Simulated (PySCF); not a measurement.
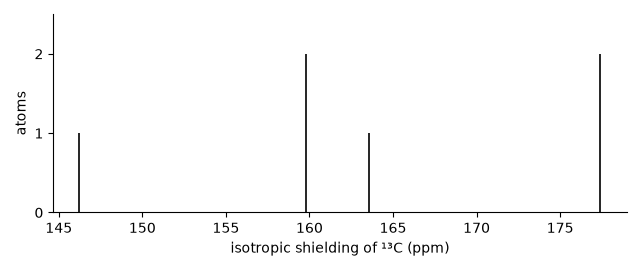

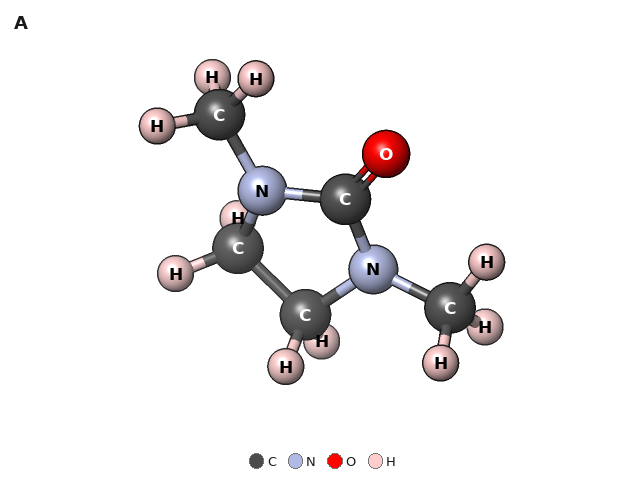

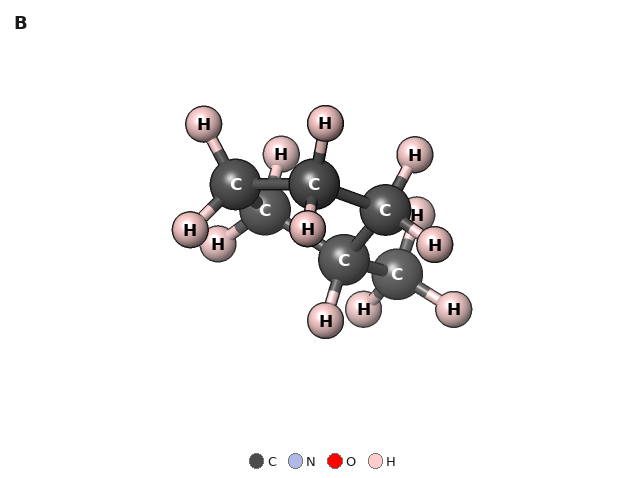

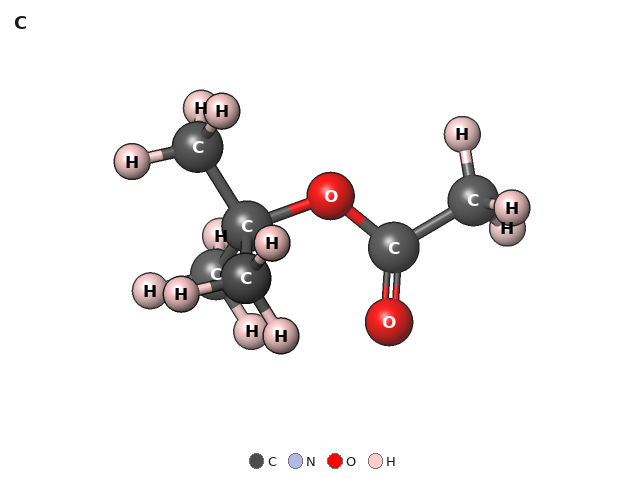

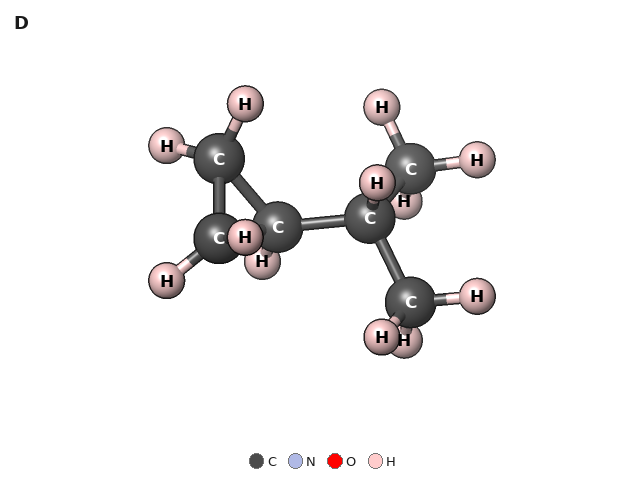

The sticks are computed shieldings of one of the molecules, for one fixed geometry (PBE0-D3(BJ)/def2-SVP) with near-equal lines merged to their mean. Low shielding means a high chemical shift. Method: GIAO B97-2/pcSseg-1 NMR shielding, non-relativistic, gas phase (PySCF 2.14.0).

### Which molecule gives this pattern?

D, `CC(C)C1CC1`. Its 6 C atoms give lines at 146.2, 159.8 (2 atoms), 163.6, 177.4 (2 atoms) ppm.

Timing: 4 timed runs behind this (B97-2/pcSseg-1 NMR shielding; inputs of 18 to 20 atoms) took 15 to 32 s of wall time each, on one thread (processor not recorded).
